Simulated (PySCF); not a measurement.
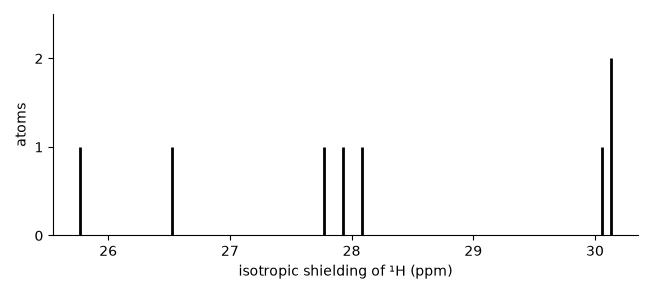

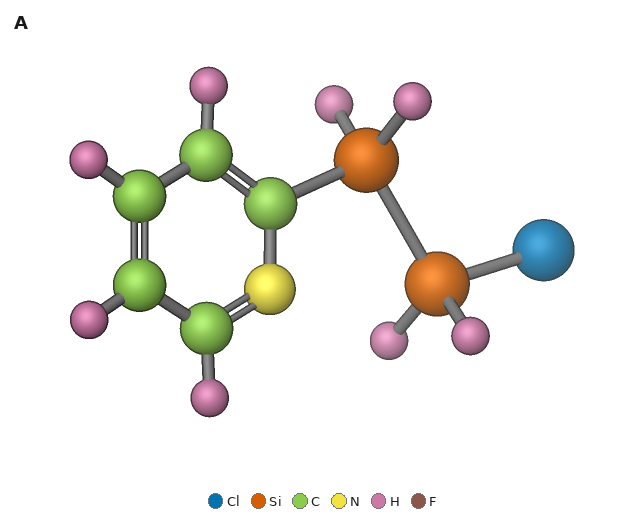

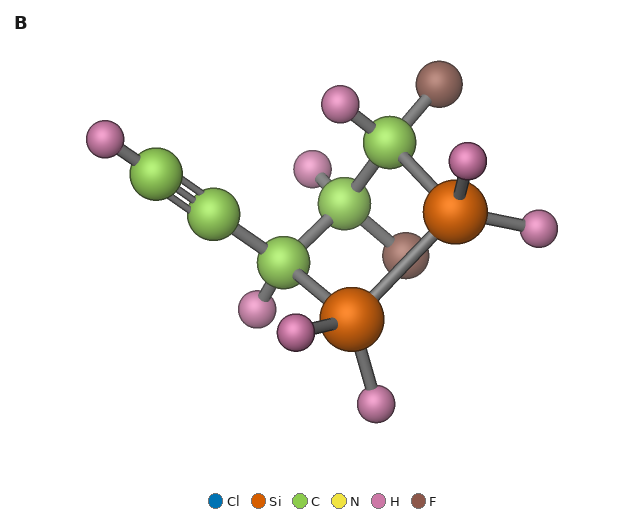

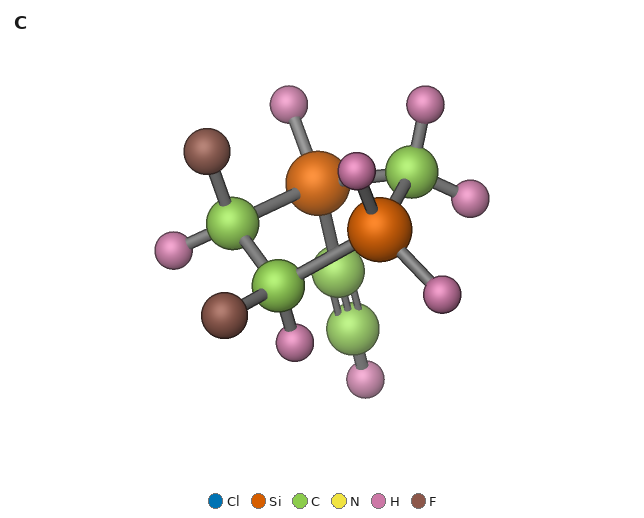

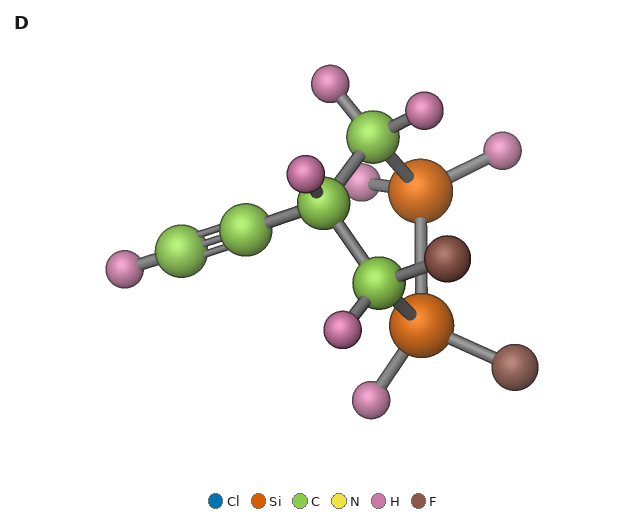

The sticks are computed shieldings of one of the molecules, for one fixed geometry (GFN2-xTB) with near-equal lines merged to their mean. Low shielding means a high chemical shift. Method: GIAO PBE0/pcSseg-1 NMR shielding, non-relativistic, gas phase (PySCF 2.14.0).

Which molecule gives this pattern?

D, `C#C[C@@H]1C[SiH2][Si@@H](F)[C@H]1F`. Its 8 H atoms give lines at 25.77, 26.52, 27.77, 27.93, 28.09, 30.05, 30.13 (2 atoms) ppm.

The geometry is semi-empirical. Around Si such bond lengths and angles can be off by a tenth of an ångström or more and by several degrees, and values that hang on the shape move with them.

Timing: 4 timed runs behind this (PBE0/pcSseg-1 NMR shielding; inputs of 17 atoms) took 73 to 90 s of wall time each, on one thread of Arm Neoverse N1. The hosts were shared with other jobs.
